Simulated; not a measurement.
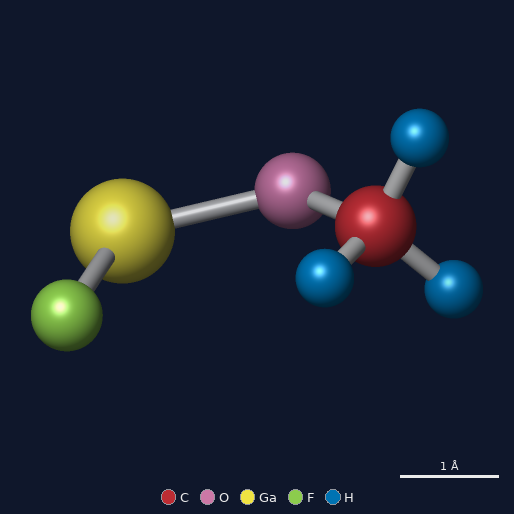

Starting geometry of the run.

The calculation was set up as follows.

```yaml
crystal:
  periodic: [false, false, false]
  atoms:
    - {symbol: C, position_ang: [0.649075, -0.144758, -0.540379]}
    - {symbol: O, position_ang: [0.313251, -0.744075, 0.697503]}
    - {symbol: Ga, position_ang: [-1.132634, -0.213443, 1.609040]}
    - {symbol: F, position_ang: [-2.091288, 1.077589, 0.868296]}
    - {symbol: H, position_ang: [0.666918, -0.912742, -1.320051]}
    - {symbol: H, position_ang: [-0.052314, 0.638650, -0.847054]}
    - {symbol: H, position_ang: [1.647002, 0.298780, -0.467346]}
basis:
  gaussian: {orbitals: def2-SVP}
magnetization: {spin_polarized: true, initial_magnetization: 1}
hamiltonian: {xc: {name: PBE}}
md: {timestep: 1 fs, n_steps: 20, ensemble: nvt_nose_hoover, temperature: 1000, initial_velocities: maxwell_boltzmann, seed: 904}
```

It was started with:

```sh
dft run in.yaml --threads 2 --pin off --events-out ev --progress --plain --max-ram 32768MiB --backend cpu
```

Output (its end):

```
mean field -58202.57197310 eV, -2138.9050688911 hartree, gradient 2.0e-5 eV, S^2 0.752033; 0 other end points of the search recorded, 0 dependent functions left out
the calculation of the forces begins
reference -58202.57200943 eV, -2138.9050702263 hartree; 29, 28 occupied and 60, 61 virtual orbitals, 978 factors
978 factors; their error is unknown
mean field -58202.57197310 eV, -2138.9050688911 hartree, gradient 2.0e-5 eV, S^2 0.752033; 2 other end points of the search recorded, 0 dependent functions left out
the calculation of the forces begins
reference -58202.57200943 eV, -2138.9050702263 hartree; 29, 28 occupied and 60, 61 virtual orbitals, 978 factors
md step    20: t =    20.00 fs  T =   531.3 K  F+E_penalty+E_count = -58202.57197310 eV  E_kin = 0.343380 eV  conserved = -58202.23375865 eV  (45 SCF iters)
Total energy: -58202.57200943 eV, -2138.9050702263 hartree
Atom 0 at     0.801025    -0.101117    -0.496974 Å, force    -3.245258    -1.801157    -1.877106 eV/Å
Atom 1 at     0.198759    -0.920883     0.581231 Å, force     1.386578     0.686563    -1.033959 eV/Å
Atom 2 at    -1.106997    -0.175604     1.622961 Å, force    -0.265083     0.197708    -0.051168 eV/Å
Atom 3 at    -2.211296     1.052284     0.887253 Å, force     0.253405    -0.205565     0.084657 eV/Å
Atom 4 at     1.134982    -0.774850    -1.398784 Å, force    -0.647941     0.404001     1.387950 eV/Å
Atom 5 at    -0.087249     0.520806    -0.951451 Å, force     1.768625    -0.272893     0.585411 eV/Å
Atom 6 at     1.709074     0.424678    -0.276122 Å, force     0.749675     0.991344     0.904214 eV/Å
Dipole moment:     0.249670    -0.028558     0.039804 e Å
```

The calculation finished and met its thresholds.

Timing: the calculation behind this (7 atoms in its input) took 96 s of wall time on 2 threads (processor not recorded). The program was a development build.
